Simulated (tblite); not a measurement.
## CH8O2Si4: geometry relaxation (part 1 of 4)

System: CH8O2Si4, SMILES O=CO[SiH]1[SiH2][SiH2][SiH2]1.
Method: GFN2-xTB geometry optimisation, gas phase (tblite 0.8.0).

It belongs to a series of runs on one base structure; here: H on Si replaced by OCHO.

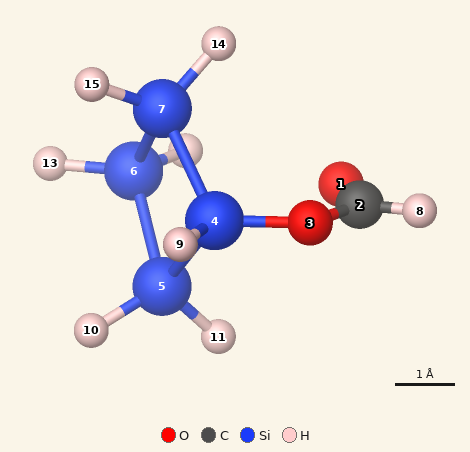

Figure 1. The input geometry (ball-and-stick view, seen at an oblique angle; atoms are numbered from 1 in the order of the input). Bond lengths as drawn: C–H 1.09 Å, C–O 1.23 to 1.35 Å, H–Si 1.48 to 1.49 Å, O–Si 1.65 Å and Si–Si 2.27 to 2.29 Å.

Input
```
{"job": {"kind": "relax", "xc": "GFN2-xTB", "basis": "xTB"}, "charge": 0, "multiplicity": 1}
O     -2.094800    -0.129700     1.171800
C     -2.619200    -0.006200     0.060900
O     -1.960000     0.111500    -1.107900
Si    -0.327200     0.144900    -1.313200
Si     0.799000    -1.578300    -0.309000
Si     1.550500    -0.134100     1.270000
Si     0.797400     1.612000     0.017100
H     -3.695200     0.011700    -0.103900
H      0.014800     0.287200    -2.745300
H      1.891600    -2.099200    -1.176700
H     -0.081300    -2.675100     0.177200
H      0.878600    -0.277000     2.594000
H      3.033700    -0.145400     1.424500
H     -0.079900     2.574900     0.731900
H      1.887700     2.310900    -0.713200
```

The first line tells a small driver script what to run in tblite; the rest is the geometry in Å.

Machine: 1 CPU thread, shared host.

Launched with:
```bash
OMP_NUM_THREADS=1 python <driver script> task.json out
```

The program's output
```
step      E/eV     max force
  0    -577.81559    2.877
  1    -577.98353    2.999
  2    -578.05700    0.963
  3    -578.09014    0.724
  4    -578.17710    1.168
  5    -578.27761    1.823
  6    -578.35067    1.532
  7    -578.40103    0.540
  8    -578.42589    0.434
  9    -578.44189    0.557
 10    -578.45911    0.380
 11    -578.46750    0.242
 12    -578.47146    0.165
 13    -578.47370    0.145
 14    -578.47608    0.174
 15    -578.47832    0.182
 16    -578.48097    0.198
 17    -578.48399    0.206
 18    -578.48720    0.194
 19    -578.48982    0.173
 20    -578.49155    0.108
 21    -578.49305    0.120
 22    -578.49490    0.146
 23    -578.49730    0.201
 24    -578.50021    0.191
 25    -578.50318    0.148
 26    -578.50588    0.161
 27    -578.50834    0.193
 28    -578.51061    0.199
 29    -578.51235    0.137
 30    -578.51360    0.077
 31    -578.51482    0.095
 32    -578.51655    0.147
 33    -578.51902    0.196
 34    -578.52157    0.169
 35    -578.52320    0.100
 36    -578.52404    0.076
 37    -578.52468    0.080
 38    -578.52529    0.066
 39    -578.52577    0.048
 40    -578.52619    0.064
 41    -578.52666    0.080
 42    -578.52722    0.091
 43    -578.52769    0.068
 44    -578.52796    0.034
 45    -578.52812    0.030
 46    -578.52828    0.048
 47    -578.52852    0.061
 48    -578.52879    0.058
 49    -578.52900    0.043
 50    -578.52912    0.027
 51    -578.52920    0.023
 52    -578.52924    0.021
 53    -578.52928    0.019
 54    -578.52932    0.021
 55    -578.52937    0.017
 56    -578.52941    0.018
 57    -578.52943    0.013
 58    -578.52945    0.011
 59    -578.52946    0.009
```

Trajectory as extended XYZ (Å, eV, eV/Å), 54 of the 60 frames kept, from step=0 to step=59
```
15
Properties=species:S:1:pos:R:3:forces:R:3 step=0 energy=-577.81559
O    -2.0948   -0.1297    1.1718   -0.9530   0.3200  -2.6960
C    -2.6192   -0.0062    0.0609    2.0470  -0.1700   0.9370
O    -1.9600    0.1115   -1.1079   -1.3810  -0.1010   1.3700
Si   -0.3272    0.1449   -1.3132    0.7300  -0.0430  -0.9860
Si    0.7990   -1.5783   -0.3090   -0.3110  -1.5180  -0.2780
Si    1.5505   -0.1341    1.2700    0.8490  -0.0750   1.5000
Si    0.7974    1.6120    0.0171   -0.2010   1.5210   0.2410
H    -3.6952    0.0117   -0.1039   -0.1980   0.0100   0.0070
H     0.0148    0.2872   -2.7453   -0.7110   0.0030   0.0310
H     1.8916   -2.0992   -1.1767   -0.3600  -0.0890   0.1980
H    -0.0813   -2.6751    0.1772    0.3790   0.0200  -0.2320
H     0.8786   -0.2770    2.5940    0.4300   0.0430  -0.3110
H     3.0337   -0.1454    1.4245   -0.3310  -0.0300   0.2500
H    -0.0799    2.5749    0.7319    0.3500   0.0600  -0.2200
H     1.8877    2.3109   -0.7132   -0.3400   0.0480   0.1880
15
Properties=species:S:1:pos:R:3:forces:R:3 step=1 energy=-577.98353
O    -2.1085   -0.1251    1.1332    1.2480  -0.1950   1.9150
C    -2.5900   -0.0086    0.0743   -1.3320   0.2520  -2.6750
O    -1.9797    0.1101   -1.0884   -0.1320   0.0100   0.2220
Si   -0.3168    0.1443   -1.3273    0.2970  -0.0530  -0.3430
Si    0.7946   -1.6000   -0.3130   -0.1330  -0.6520  -0.0400
Si    1.5626   -0.1352    1.2915    0.3650  -0.0280   0.5620
Si    0.7945    1.6337    0.0205   -0.0840   0.6370   0.1990
H    -3.6981    0.0119   -0.1037    0.3040  -0.0010   0.0760
H     0.0046    0.2872   -2.7449   -0.6580   0.0290  -0.2400
H     1.8865   -2.1005   -1.1739   -0.2370  -0.1750   0.1130
H    -0.0759   -2.6748    0.1738    0.1840  -0.2320  -0.1290
H     0.8847   -0.2764    2.5895    0.3120   0.0120  -0.0220
H     3.0289   -0.1459    1.4281   -0.0720  -0.0340   0.2980
H    -0.0749    2.5758    0.7287    0.1590   0.2820  -0.0650
H     1.8829    2.3116   -0.7105   -0.2200   0.1480   0.1300
15
Properties=species:S:1:pos:R:3:forces:R:3 step=2 energy=-578.05700
O    -2.0989   -0.1257    1.1414    0.0560   0.0730  -0.5850
C    -2.5948   -0.0066    0.0481   -0.3120  -0.1050   0.7970
O    -1.9885    0.1097   -1.0786    0.5000   0.1080  -0.8160
Si   -0.3095    0.1434   -1.3365    0.2040  -0.0550   0.0830
Si    0.7914   -1.6156   -0.3149   -0.0350  -0.1080   0.1170
Si    1.5714   -0.1359    1.3059    0.0400   0.0050   0.0110
Si    0.7925    1.6491    0.0241   -0.0200   0.0740   0.1820
H    -3.6956    0.0119   -0.1028    0.0690  -0.0040   0.0590
H    -0.0068    0.2876   -2.7475   -0.6440   0.0460  -0.4180
H     1.8818   -2.1030   -1.1715   -0.1420  -0.2330   0.0300
H    -0.0717   -2.6774    0.1711    0.0390  -0.4090  -0.0630
H     0.8906   -0.2760    2.5876    0.2260  -0.0100   0.1760
H     3.0263   -0.1464    1.4329    0.1330  -0.0360   0.3230
H    -0.0712    2.5794    0.7268    0.0170   0.4350   0.0360
H     1.8785    2.3136   -0.7080   -0.1310   0.2190   0.0680
15
Properties=species:S:1:pos:R:3:forces:R:3 step=3 energy=-578.09014
O    -2.0951   -0.1251    1.1375    0.0310   0.0590  -0.4930
C    -2.6013   -0.0073    0.0509    0.2120  -0.0330   0.2020
O    -1.9835    0.1110   -1.0874    0.1510   0.0460  -0.2700
Si   -0.3053    0.1425   -1.3373    0.1780  -0.0330   0.0640
Si    0.7903   -1.6203   -0.3137   -0.0160  -0.0110   0.1410
Si    1.5737   -0.1360    1.3091    0.0030   0.0080  -0.0790
Si    0.7918    1.6534    0.0273   -0.0130  -0.0240   0.1630
H    -3.6939    0.0119   -0.1018   -0.0680  -0.0030   0.0270
H    -0.0179    0.2883   -2.7537   -0.6260   0.0400  -0.3610
H     1.8789   -2.1067   -1.1706   -0.1180  -0.2430   0.0180
H    -0.0703   -2.6835    0.1697    0.0200  -0.4230  -0.0510
H     0.8949   -0.2761    2.5896    0.2060  -0.0140   0.2100
H     3.0276   -0.1470    1.4382    0.1490  -0.0360   0.3190
H    -0.0701    2.5860    0.7269    0.0030   0.4410   0.0470
H     1.8758    2.3169   -0.7066   -0.1120   0.2280   0.0630
15
Properties=species:S:1:pos:R:3:forces:R:3 step=4 energy=-578.17710
O    -2.0808   -0.1222    1.1175    0.0990  -0.0030  -0.0640
C    -2.6079   -0.0085    0.0468    0.8590   0.1100  -0.7840
O    -1.9740    0.1150   -1.1077   -0.2620  -0.0480   0.3960
Si   -0.2868    0.1391   -1.3415   -0.0110   0.0480  -0.0300
Si    0.7859   -1.6380   -0.3072    0.0230   0.2480   0.2150
Si    1.5830   -0.1362    1.3198   -0.1010   0.0100  -0.3000
Si    0.7889    1.6687    0.0414   -0.0150  -0.2830   0.1050
H    -3.6921    0.0117   -0.0984   -0.2260  -0.0030  -0.0580
H    -0.0686    0.2913   -2.7803   -0.5650   0.0120  -0.1210
H     1.8665   -2.1242   -1.1669   -0.0350  -0.2670  -0.0200
H    -0.0647   -2.7123    0.1636   -0.0180  -0.4180  -0.0250
H     0.9140   -0.2765    2.6003    0.1450  -0.0250   0.2920
H     3.0341   -0.1498    1.4630    0.1750  -0.0330   0.2890
H    -0.0661    2.6171    0.7278   -0.0140   0.4060   0.0550
H     1.8642    2.3330   -0.7001   -0.0530   0.2450   0.0520
15
Properties=species:S:1:pos:R:3:forces:R:3 step=6 energy=-578.35067
O    -2.0325   -0.1143    1.0565    0.1690  -0.0690   0.3130
C    -2.5909   -0.0061    0.0026    0.8960   0.2260  -1.2220
O    -1.9547    0.1242   -1.1556   -0.5350  -0.1340   0.7490
Si   -0.2392    0.1338   -1.3627   -0.4780   0.1930  -0.3540
Si    0.7729   -1.6781   -0.2767    0.0010   0.3630   0.1640
Si    1.6059   -0.1370    1.3387   -0.1460  -0.0190  -0.2320
Si    0.7779    1.7004    0.0874   -0.0830  -0.3580  -0.0720
H    -3.6913    0.0110   -0.0931    0.1530  -0.0030  -0.2130
H    -0.2467    0.2996   -2.8559   -0.2530  -0.0670   0.5300
H     1.8287   -2.1899   -1.1569    0.0390  -0.2050   0.0020
H    -0.0474   -2.8159    0.1436    0.0590  -0.0900  -0.0330
H     0.9780   -0.2790    2.6460    0.0870  -0.0200   0.2020
H     3.0603   -0.1597    1.5501    0.0010  -0.0150   0.1160
H    -0.0526    2.7262    0.7315    0.1030   0.0390  -0.0460
H     1.8270    2.3927   -0.6775   -0.0140   0.1600   0.0940
15
Properties=species:S:1:pos:R:3:forces:R:3 step=7 energy=-578.40103
O    -2.0161   -0.1127    1.0381    0.1670  -0.0450   0.1690
C    -2.5720   -0.0022   -0.0219    0.3250   0.1130  -0.3970
O    -1.9548    0.1251   -1.1632   -0.2440  -0.0590   0.1560
Si   -0.2355    0.1363   -1.3770   -0.4390   0.1520  -0.2300
Si    0.7686   -1.6835   -0.2642   -0.0190   0.2280   0.0250
Si    1.6101   -0.1377    1.3408   -0.1020  -0.0300  -0.0430
Si    0.7726    1.7034    0.0999   -0.0940  -0.2090  -0.1470
H    -3.6852    0.0107   -0.0958    0.3660   0.0070  -0.2430
H    -0.3064    0.3007   -2.8674   -0.1520  -0.0640   0.5140
H     1.8177   -2.2142   -1.1536   -0.0090  -0.1280   0.0660
H    -0.0404   -2.8488    0.1366    0.1100   0.0780  -0.0410
H     0.9997   -0.2801    2.6638    0.0920  -0.0090   0.0900
H     3.0679   -0.1630    1.5791   -0.1030  -0.0060   0.0360
H    -0.0458    2.7597    0.7313    0.1460  -0.1130  -0.0810
H     1.8152    2.4142   -0.6684   -0.0420   0.0850   0.1260
15
Properties=species:S:1:pos:R:3:forces:R:3 step=8 energy=-578.42589
O    -2.0087   -0.1129    1.0335    0.1580  -0.0080  -0.0270
C    -2.5586    0.0011   -0.0333   -0.1020  -0.0110   0.3320
O    -1.9586    0.1243   -1.1645    0.0490   0.0200  -0.3660
Si   -0.2446    0.1405   -1.3859   -0.2580   0.0740   0.0230
Si    0.7671   -1.6791   -0.2594   -0.0360   0.0920  -0.0840
Si    1.6085   -0.1385    1.3395   -0.0560  -0.0280   0.0890
Si    0.7689    1.6986    0.1005   -0.0890  -0.0740  -0.1690
H    -3.6753    0.0108   -0.1021    0.3770   0.0170  -0.2150
H    -0.3281    0.2996   -2.8595   -0.1460  -0.0350   0.2870
H     1.8144   -2.2247   -1.1514   -0.0570  -0.0690   0.1090
H    -0.0361   -2.8575    0.1336    0.1300   0.1570  -0.0440
H     1.0082   -0.2807    2.6716    0.0970  -0.0020   0.0200
H     3.0683   -0.1641    1.5888   -0.1520  -0.0020  -0.0010
H    -0.0407    2.7677    0.7296    0.1490  -0.1680  -0.0900
H     1.8108    2.4229   -0.6629   -0.0660   0.0360   0.1350
15
Properties=species:S:1:pos:R:3:forces:R:3 step=9 energy=-578.44189
O    -2.0020   -0.1134    1.0322    0.1540   0.0210  -0.1540
C    -2.5505    0.0031   -0.0362   -0.2040  -0.0680   0.5140
O    -1.9613    0.1238   -1.1692    0.1210   0.0460  -0.4280
Si   -0.2552    0.1445   -1.3898   -0.0880   0.0050   0.2160
Si    0.7659   -1.6733   -0.2583   -0.0440  -0.0010  -0.1430
Si    1.6057   -0.1394    1.3389   -0.0260  -0.0170   0.1450
Si    0.7654    1.6930    0.0971   -0.0680   0.0120  -0.1540
H    -3.6639    0.0112   -0.1098    0.2700   0.0210  -0.1550
H    -0.3410    0.2982   -2.8489   -0.1440  -0.0070   0.0570
H     1.8122   -2.2312   -1.1483   -0.0790  -0.0290   0.1240
H    -0.0318   -2.8586    0.1315    0.1250   0.1850  -0.0390
H     1.0139   -0.2811    2.6763    0.0880   0.0010  -0.0060
H     3.0658   -0.1647    1.5933   -0.1610   0.0010  -0.0200
H    -0.0355    2.7681    0.7271    0.1280  -0.1760  -0.0810
H     1.8078    2.4279   -0.6577   -0.0720   0.0060   0.1250
15
Properties=species:S:1:pos:R:3:forces:R:3 step=10 energy=-578.45911
O    -1.9885   -0.1136    1.0279    0.1600   0.0430  -0.2120
C    -2.5414    0.0049   -0.0374   -0.1320  -0.0880   0.3450
O    -1.9641    0.1240   -1.1802    0.0720   0.0440  -0.2070
Si   -0.2683    0.1491   -1.3903    0.0980  -0.0680   0.3220
Si    0.7632   -1.6670   -0.2589   -0.0350  -0.0560  -0.1640
Si    1.6024   -0.1408    1.3412   -0.0210   0.0050   0.1290
Si    0.7596    1.6868    0.0911   -0.0160   0.0620  -0.0990
H    -3.6458    0.0120   -0.1221    0.0410   0.0200  -0.0460
H    -0.3645    0.2967   -2.8374   -0.1100   0.0200  -0.1590
H     1.8070   -2.2416   -1.1419   -0.0720   0.0100   0.1090
H    -0.0236   -2.8591    0.1277    0.0830   0.1800  -0.0180
H     1.0241   -0.2817    2.6835    0.0510   0.0000   0.0030
H     3.0602   -0.1657    1.6007   -0.1330   0.0040  -0.0400
H    -0.0263    2.7681    0.7226    0.0670  -0.1530  -0.0490
H     1.8017    2.4357   -0.6483   -0.0520  -0.0200   0.0870
15
Properties=species:S:1:pos:R:3:forces:R:3 step=11 energy=-578.46750
O    -1.9771   -0.1130    1.0226    0.1620   0.0370  -0.1520
C    -2.5374    0.0049   -0.0371   -0.0140  -0.0590   0.0670
O    -1.9657    0.1247   -1.1877    0.0100   0.0240   0.0050
Si   -0.2731    0.1504   -1.3862    0.1280  -0.0800   0.1890
Si    0.7610   -1.6652   -0.2616   -0.0130  -0.0170  -0.1130
Si    1.6006   -0.1415    1.3450   -0.0510   0.0170   0.0460
Si    0.7561    1.6851    0.0869    0.0260   0.0250  -0.0390
H    -3.6357    0.0128   -0.1294   -0.1050   0.0110   0.0300
H    -0.3819    0.2964   -2.8347   -0.0660   0.0190  -0.1360
H     1.8024   -2.2481   -1.1365   -0.0310   0.0140   0.0670
H    -0.0175   -2.8579    0.1250    0.0270   0.1330   0.0070
H     1.0315   -0.2820    2.6882    0.0140  -0.0040   0.0410
H     3.0553   -0.1663    1.6054   -0.0820   0.0050  -0.0460
H    -0.0200    2.7671    0.7194    0.0070  -0.1090  -0.0120
H     1.7970    2.4406   -0.6414   -0.0130  -0.0170   0.0440
15
Properties=species:S:1:pos:R:3:forces:R:3 step=12 energy=-578.47146
O    -1.9688   -0.1122    1.0184    0.1440   0.0210  -0.0770
C    -2.5362    0.0038   -0.0365    0.0440  -0.0210  -0.1040
O    -1.9666    0.1253   -1.1904   -0.0120   0.0080   0.0850
Si   -0.2731    0.1496   -1.3813    0.0770  -0.0580   0.0110
Si    0.7598   -1.6646   -0.2651    0.0050   0.0380  -0.0440
Si    1.5987   -0.1415    1.3476   -0.0750   0.0170  -0.0160
Si    0.7551    1.6848    0.0841    0.0450  -0.0250   0.0070
H    -3.6331    0.0134   -0.1320   -0.1280   0.0000   0.0760
H    -0.3899    0.2965   -2.8352   -0.0360   0.0090  -0.0390
H     1.8000   -2.2504   -1.1328    0.0130   0.0000   0.0230
H    -0.0143   -2.8542    0.1240   -0.0180   0.0780   0.0250
H     1.0348   -0.2822    2.6909   -0.0070  -0.0070   0.0680
H     3.0513   -0.1664    1.6061   -0.0410   0.0050  -0.0420
H    -0.0171    2.7640    0.7177   -0.0350  -0.0650   0.0150
H     1.7948    2.4421   -0.6376    0.0230  -0.0010   0.0110
15
Properties=species:S:1:pos:R:3:forces:R:3 step=13 energy=-578.47370
O    -1.9624   -0.1114    1.0151    0.1070   0.0080  -0.0390
C    -2.5358    0.0028   -0.0367    0.0500   0.0060  -0.1360
O    -1.9668    0.1259   -1.1906   -0.0150  -0.0010   0.0640
Si   -0.2718    0.1480   -1.3784    0.0240  -0.0290  -0.1000
Si    0.7595   -1.6634   -0.2679    0.0160   0.0540   0.0060
Si    1.5963   -0.1412    1.3486   -0.0750   0.0100  -0.0250
Si    0.7556    1.6841    0.0826    0.0450  -0.0430   0.0300
H    -3.6342    0.0136   -0.1318   -0.0780  -0.0090   0.0990
H    -0.3929    0.2967   -2.8357   -0.0220   0.0020   0.0220
H     1.7994   -2.2509   -1.1306    0.0400  -0.0110  -0.0040
H    -0.0133   -2.8500    0.1242   -0.0430   0.0440   0.0330
H     1.0357   -0.2824    2.6930   -0.0120  -0.0070   0.0680
H     3.0483   -0.1663    1.6049   -0.0250   0.0040  -0.0390
H    -0.0165    2.7602    0.7171   -0.0530  -0.0410   0.0270
H     1.7945    2.4423   -0.6357    0.0420   0.0110  -0.0060
15
Properties=species:S:1:pos:R:3:forces:R:3 step=14 energy=-578.47608
O    -1.9536   -0.1104    1.0102    0.0480  -0.0050  -0.0160
C    -2.5348    0.0016   -0.0379    0.0380   0.0300  -0.0910
O    -1.9669    0.1265   -1.1907   -0.0150  -0.0060  -0.0160
Si   -0.2702    0.1458   -1.3772   -0.0260   0.0110  -0.1720
Si    0.7594   -1.6610   -0.2709    0.0240   0.0390   0.0490
Si    1.5920   -0.1406    1.3493   -0.0580  -0.0030   0.0000
Si    0.7570    1.6824    0.0813    0.0320  -0.0350   0.0400
H    -3.6364    0.0137   -0.1294    0.0140  -0.0190   0.1150
H    -0.3964    0.2969   -2.8358   -0.0120  -0.0030   0.0490
H     1.7996   -2.2516   -1.1284    0.0570  -0.0170  -0.0220
H    -0.0131   -2.8442    0.1251   -0.0610   0.0170   0.0370
H     1.0364   -0.2828    2.6966   -0.0110  -0.0050   0.0490
H     3.0444   -0.1661    1.6026   -0.0200   0.0040  -0.0370
H    -0.0170    2.7551    0.7171   -0.0620  -0.0250   0.0310
H     1.7952    2.4426   -0.6338    0.0530   0.0170  -0.0160
15
Properties=species:S:1:pos:R:3:forces:R:3 step=16 energy=-578.48097
O    -1.9319   -0.1084    0.9971   -0.0420  -0.0180   0.0030
C    -2.5298    0.0011   -0.0436    0.0150   0.0390   0.0740
O    -1.9679    0.1277   -1.1953   -0.0300  -0.0060  -0.1660
Si   -0.2684    0.1425   -1.3838   -0.0530   0.0680  -0.0990
Si    0.7606   -1.6548   -0.2740    0.0280  -0.0430   0.0600
Si    1.5800   -0.1400    1.3522    0.0000  -0.0260   0.0710
Si    0.7612    1.6775    0.0811   -0.0130   0.0290   0.0070
H    -3.6377    0.0126   -0.1177    0.1720  -0.0240   0.0960
H    -0.4080    0.2974   -2.8353    0.0000   0.0030  -0.0490
H     1.8027   -2.2551   -1.1243    0.0410  -0.0030  -0.0140
H    -0.0159   -2.8321    0.1289   -0.0670  -0.0010   0.0310
H     1.0384   -0.2838    2.7075   -0.0090   0.0000   0.0010
H     3.0346   -0.1655    1.5965   -0.0220   0.0030  -0.0350
H    -0.0211    2.7436    0.7186   -0.0540  -0.0210   0.0210
H     1.7989    2.4452   -0.6299    0.0340   0.0010  -0.0020
15
Properties=species:S:1:pos:R:3:forces:R:3 step=17 energy=-578.48399
O    -1.9181   -0.1075    0.9884   -0.0450  -0.0160   0.0100
C    -2.5250    0.0020   -0.0477    0.0230   0.0250   0.1180
O    -1.9699    0.1283   -1.2020   -0.0430  -0.0050  -0.1620
Si   -0.2681    0.1421   -1.3915   -0.0370   0.0750   0.0070
Si    0.7621   -1.6521   -0.2740    0.0170  -0.0750   0.0340
Si    1.5722   -0.1403    1.3560    0.0230  -0.0300   0.0790
Si    0.7635    1.6753    0.0817   -0.0400   0.0570  -0.0260
H    -3.6344    0.0113   -0.1073    0.1970  -0.0160   0.0590
H    -0.4174    0.2979   -2.8369    0.0080   0.0110  -0.1370
H     1.8055   -2.2583   -1.1220    0.0170   0.0110   0.0070
H    -0.0195   -2.8254    0.1321   -0.0610  -0.0030   0.0230
H     1.0402   -0.2846    2.7154   -0.0130   0.0010  -0.0110
H     3.0280   -0.1651    1.5925   -0.0140   0.0020  -0.0300
H    -0.0253    2.7368    0.7203   -0.0430  -0.0220   0.0120
H     1.8019    2.4476   -0.6271    0.0110  -0.0150   0.0160
15
Properties=species:S:1:pos:R:3:forces:R:3 step=18 energy=-578.48720
O    -1.9034   -0.1069    0.9794   -0.0050  -0.0070   0.0190
C    -2.5187    0.0037   -0.0517    0.0440   0.0010   0.1020
O    -1.9733    0.1288   -1.2113   -0.0440  -0.0040  -0.0790
Si   -0.2682    0.1431   -1.4001   -0.0160   0.0630   0.0900
Si    0.7639   -1.6507   -0.2730   -0.0060  -0.0770   0.0020
Si    1.5642   -0.1412    1.3615    0.0300  -0.0230   0.0480
Si    0.7652    1.6741    0.0822   -0.0620   0.0600  -0.0510
H    -3.6274    0.0095   -0.0946    0.1610  -0.0030   0.0110
H    -0.4282    0.2987   -2.8417    0.0220   0.0160  -0.1920
H     1.8089   -2.2618   -1.1193   -0.0100   0.0230   0.0300
H    -0.0248   -2.8187    0.1360   -0.0510  -0.0040   0.0140
H     1.0419   -0.2854    2.7242   -0.0220   0.0000  -0.0110
H     3.0208   -0.1647    1.5880    0.0050   0.0010  -0.0200
H    -0.0308    2.7295    0.7225   -0.0330  -0.0160   0.0040
H     1.8054    2.4502   -0.6238   -0.0130  -0.0290   0.0350
```

Cost: the GFN2-xTB geometry optimisation behind this (15 atoms in its input) took 0.46 s of wall time on one thread of Arm Neoverse V2, with a peak memory of 0.18 GiB. The machine was shared with other jobs, which can slow a run.
